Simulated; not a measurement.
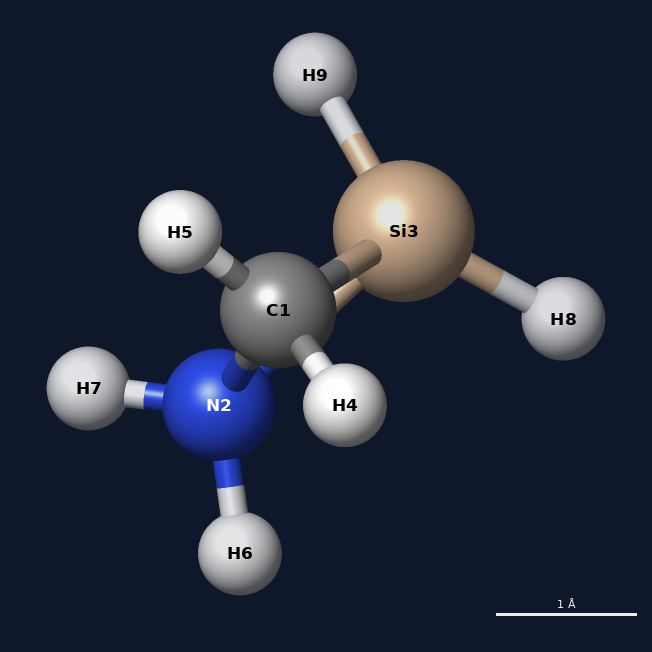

(Drawn from a calculation with the program.)

The atoms are numbered. The species has charge +1 and is a spin singlet. Geometry: atoms displaced at random (about 0.03 Å) from a stationary point of GFN2-xTB.

What are the angles C1–N2–H7, C1–Si3–N2, C1–Si3–H8, C1–Si3–H9, N2–C1–Si3, N2–C1–H4, N2–C1–H5, N2–Si3–H8, N2–Si3–H9, Si3–C1–H4, Si3–C1–H5, Si3–N2–H7?

```csv
angle,degrees
C1–N2–H7,112.6
C1–Si3–N2,46.7
C1–Si3–H8,120.3
C1–Si3–H9,112.9
N2–C1–Si3,66.9
N2–C1–H4,112.0
N2–C1–H5,117.0
N2–Si3–H8,109.6
N2–Si3–H9,106.1
Si3–C1–H4,120.2
Si3–C1–H5,123.8
Si3–N2–H7,126.1
```

Cost: the CCSD(T)/def2-TZVPP run behind this (9 atoms in its input) took 1.8 min on 4 threads (processor not recorded). The program was a development build.
